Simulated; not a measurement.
**Energy and gradient calculation of MoCl₄O**

System: MoCl₄O, SMILES O=[Mo](Cl)(Cl)(Cl)Cl.
Method: BCCD(T)/LANL2DZ, RHF, core potentials LANL2DZ.

The geometry comes from this level: PBE0-D4/def2-TZVP. Figures and captions count atoms from 1; the log counts them from 0 in places.

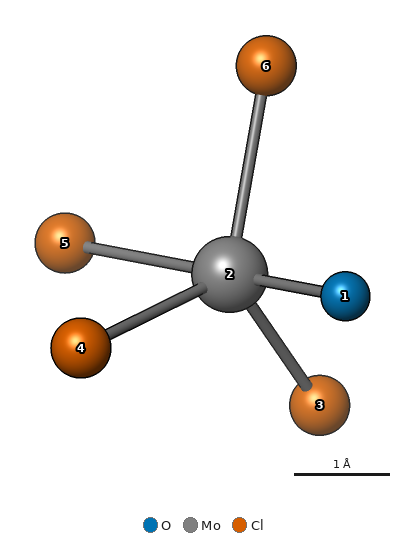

*The structure (ball-and-stick view, seen at a tilt; atoms are numbered from 1 in the order of the input). Sticks mark near contacts.*

Bond lengths as drawn: Cl–Mo 2.23 to 2.37 Å and Mo–O 1.67 Å.

### Input
```yaml
crystal:
  periodic: [false, false, false]
  atoms:
    - {symbol: O, position_ang: [-0.647300, -1.552840, 0.739910]}
    - {symbol: Mo, position_ang: [-0.060260, -0.144860, 0.068810]}
    - {symbol: Cl, position_ang: [2.064980, -0.754570, 0.382320]}
    - {symbol: Cl, position_ang: [-1.047850, -0.541190, -1.894310]}
    - {symbol: Cl, position_ang: [0.775250, 1.861870, -0.884910]}
    - {symbol: Cl, position_ang: [-1.084830, 1.131590, 1.588170]}
basis:
  gaussian:
    orbitals: LANL2DZ.json
correlation:
  method: bccd_t
  frozen_orbitals: {Cl: 0, Mo: 0, O: 1}
  diis_vectors: 3
output:
  forces: true
hamiltonian:
  pseudopotentials:
    relativity: none
scf:
  lower_state_search: full
```

Hardware: 1 thread of Arm Neoverse V2, 24 GiB of memory available, shared host.

Command:
```bash
dft run run.yaml --threads 1 --pin off --max-ram 3480MiB --events-out events.jsonl --progress --plain --runs-dir runs
```

### Log
```
Functional definition: HF
  name "HF"
  exchange = exact_x
  correlation = 0
947 factors; integrals over basis functions are off by at most 7.7e-5 eV
mean field evaluation 1: about -5440.4840 eV, gradient 7.0e1 eV
mean field evaluation 2: about -5440.8931 eV, gradient 7.0e1 eV
mean field evaluation 4: about -5454.7839 eV, gradient 1.4e1 eV
mean field evaluation 8: about -5455.4022 eV, gradient 7.4e-1 eV
mean field evaluation 16: about -5455.4173 eV, gradient 1.3e-6 eV
mean field evaluation 32: about -5441.5603 eV, gradient 4.2e1 eV
mean field evaluation 64: about -5441.1022 eV, gradient 4.7e1 eV
mean field evaluation 96: about -5454.8294 eV, gradient 4.0e-1 eV
mean field evaluation 128: about -5392.3014 eV, gradient 1.2e2 eV
mean field evaluation 160: about -5447.4956 eV, gradient 1.0e0 eV
mean field evaluation 192: about -5447.4183 eV, gradient 9.8e-1 eV
mean field evaluation 224: about -5439.2177 eV, gradient 5.4e1 eV
mean field evaluation 256: about -5448.4057 eV, gradient 1.1e-2 eV
mean field evaluation 288: about -5452.6046 eV, gradient 9.3e0 eV
mean field evaluation 320: about -5432.6813 eV, gradient 8.7e1 eV
mean field evaluation 352: about -5447.9903 eV, gradient 7.1e0 eV
mean field evaluation 384: about -5448.2311 eV, gradient 5.4e-2 eV
mean field evaluation 416: about -5448.2829 eV, gradient 9.3e0 eV
mean field evaluation 448: about -5446.3209 eV, gradient 9.4e0 eV
mean field -5455.41727884 eV, -200.4828871828 hartree, gradient 1.5e-6 eV, S^2 0.000000; 7 other end points of the search recorded, 0 dependent functions left out; unrestricted orbitals would lower it
1 core orbitals not correlated: weight in the atoms' cores, before any rotation towards them, 1.000 or more for the frozen orbitals, at most 0.000 for the correlated occupied ones
reference -5455.41727884 eV, -200.4828871828 hartree; 24, 24 occupied and 38, 38 virtual orbitals, 947 factors
second order -17.86651799 eV of doubles, -0.00000000 eV of singles
cycle   1  -10.93681599 eV  change     6.9e0 eV  update   3.9e-1
cycle   2  -14.56985873 eV  change    -3.6e0 eV  update   5.0e-1
cycle   3  -15.18250623 eV  change   -6.1e-1 eV  update   7.0e-2
cycle   4  -15.24027045 eV  change   -5.8e-2 eV  update   2.7e-2
cycle   5  -15.17215625 eV  change    6.8e-2 eV  update   1.5e-2
cycle   6  -15.22803740 eV  change   -5.6e-2 eV  update   9.0e-3
cycle   7  -15.23979702 eV  change   -1.2e-2 eV  update   5.4e-3
cycle   8  -15.22013669 eV  change    2.0e-2 eV  update   2.0e-3
cycle   9  -15.22865084 eV  change   -8.5e-3 eV  update   1.3e-3
cycle  10  -15.22536536 eV  change    3.3e-3 eV  update   1.0e-3
cycle  11  -15.22284463 eV  change    2.5e-3 eV  update   5.4e-4
cycle  12  -15.22194346 eV  change    9.0e-4 eV  update   4.1e-4
cycle  13  -15.22333305 eV  change   -1.4e-3 eV  update   1.8e-4
cycle  14  -15.22228931 eV  change    1.0e-3 eV  update   1.4e-4
cycle  15  -15.22258407 eV  change   -2.9e-4 eV  update   8.9e-5
cycle  16  -15.22250838 eV  change    7.6e-5 eV  update   6.1e-5
cycle  17  -15.22267365 eV  change   -1.7e-4 eV  update   3.3e-5
cycle  18  -15.22250023 eV  change    1.7e-4 eV  update   1.7e-5
cycle  19  -15.22259526 eV  change   -9.5e-5 eV  update   1.5e-5
cycle  20  -15.22259475 eV  change    5.1e-7 eV  update   9.3e-6
cycle  21  -15.22261409 eV  change   -1.9e-5 eV  update   6.0e-6
cycle  22  -15.22258659 eV  change    2.8e-5 eV  update   3.9e-6
cycle  23  -15.22260337 eV  change   -1.7e-5 eV  update   1.9e-6
perturbative correction -1.62744619 eV, -0.0598075442 hartree
the calculation of the forces begins
Total energy: -5472.26732839 eV, -201.1021150825 hartree
Atom 0 at    -0.647300    -1.552840     0.739910 Å, force    -2.013691    -4.830321     2.302185 eV/Å
Atom 1 at    -0.060260    -0.144860     0.068810 Å, force     1.368405     3.281947    -1.563995 eV/Å
Atom 2 at     2.064980    -0.754570     0.382320 Å, force     2.426846    -0.825975     0.420458 eV/Å
Atom 3 at    -1.047850    -0.541190    -1.894310 Å, force    -1.198609    -0.577416    -2.231618 eV/Å
Atom 4 at     0.775250     1.861870    -0.884910 Å, force     0.658654     1.581301    -0.752034 eV/Å
Atom 5 at    -1.084830     1.131590     1.588170 Å, force    -1.241606     1.370464     1.825004 eV/Å
Dipole moment:    -0.121118    -0.291649     0.137856 e Å
```

### Summary

| quantity | value |
| --- | --- |
| outcome | converged |
| total energy | −201.102115 hartree |
| SCF energy | −200.482887 hartree |
| MP2 energy | −201.139470 hartree |
| correlation energy | −0.619228 hartree |
| (T) correction | −0.059808 hartree |
| basis functions | 63 |
| largest force | 5.717 eV/Å |
| T1 diagnostic | 0.017 |
| SCF solution under orbital rotations | stable within restricted orbitals |
| wall time | 64 s |
| peak memory | 0.48 GiB |
